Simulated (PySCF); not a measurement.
```xyz
12
charge 0, multiplicity 1
B    -2.4132   -0.9054    2.6457
C    -1.6096   -0.9101    1.2626
Si    0.2544   -0.4211    1.2799
P     1.1366    0.1690   -0.7640
Cl    1.6112   -2.1720    1.6423
H    -3.1848   -0.1180    2.9728
H    -2.1888   -1.5326    3.5766
H    -2.0139   -0.1406    0.5726
H    -1.7806   -1.9083    0.8435
H     0.7633    0.6094    2.1519
H     0.0944    0.8352   -1.5039
H     0.9097   -1.0896   -1.3872
```

Geometry: a frame of a GFN2-xTB molecular-dynamics simulation, not a minimum.

Work out the structure from the coordinates.

It has 12 atoms: 1 carbon, 7 hydrogen, 1 boron, 1 chlorine, 1 phosphorus and 1 silicon (CH₇BClPSi). Its SMILES string is `BC[Si@H](P)Cl`. It has no ring. Among its groups: Si–H bond, B–H bond. Coordination: 1 B trigonal planar; 1 C tetrahedral; 1 Si tetrahedral; 1 P trigonal pyramidal.

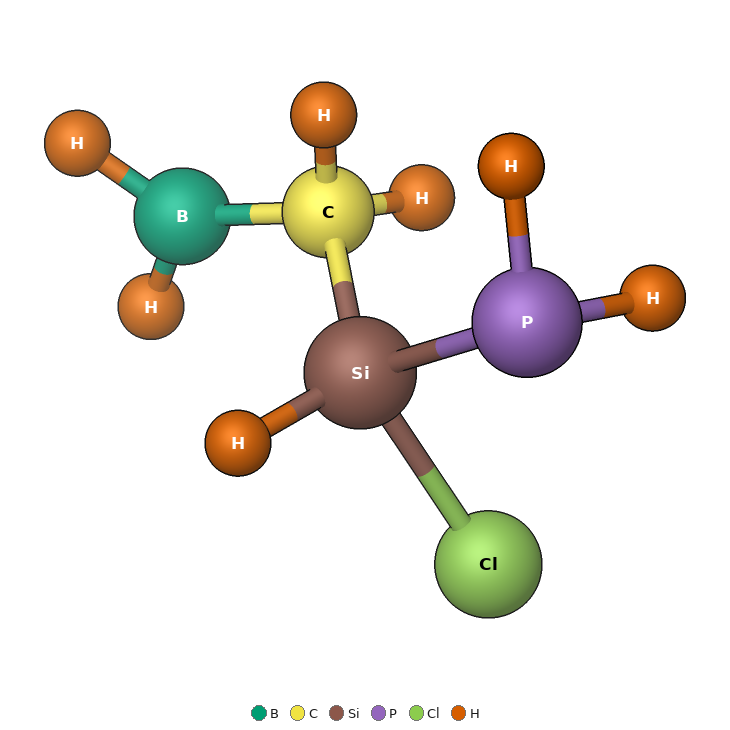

Run time: the PBE0/pcSseg-1 NMR shielding run behind this (12 atoms in its input) took 10 s of wall time on one thread of Arm Neoverse V1, with a peak memory of 0.73 GiB. The host was shared with other jobs, which can slow a run.
